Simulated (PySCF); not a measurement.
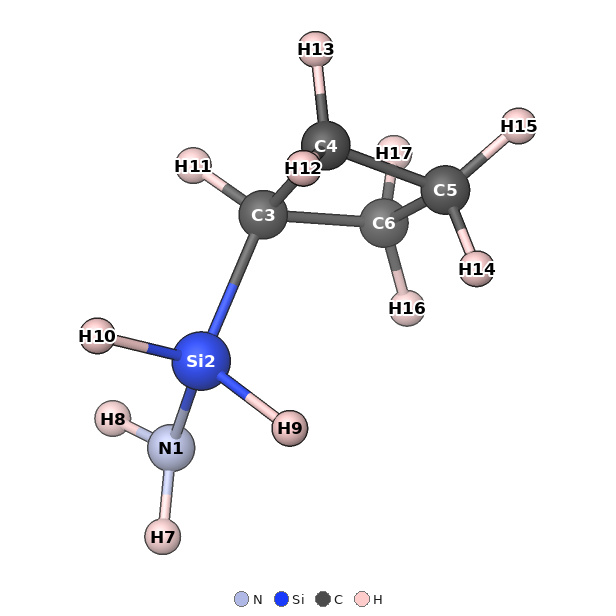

Atoms fade into the background with distance from the viewer. The geometry was computed by an optimisation with PBE0-D3(BJ)/def2-SVP. No frequency run is at hand to confirm it as a minimum.

> What is the conformation of the ring C3–C4–C5–C6?

It is puckered (butterfly). The Cremer–Pople amplitude Q is 0.22 Å.

> Give the torsion angles round the ring, beginning with the bond from its second to its third atom.

16°, −17°, 16°, −16°.

Run time: the PBE0-D3(BJ)/def2-SVP geometry optimisation behind this (17 atoms in its input) took 78 s on one thread (processor not recorded).
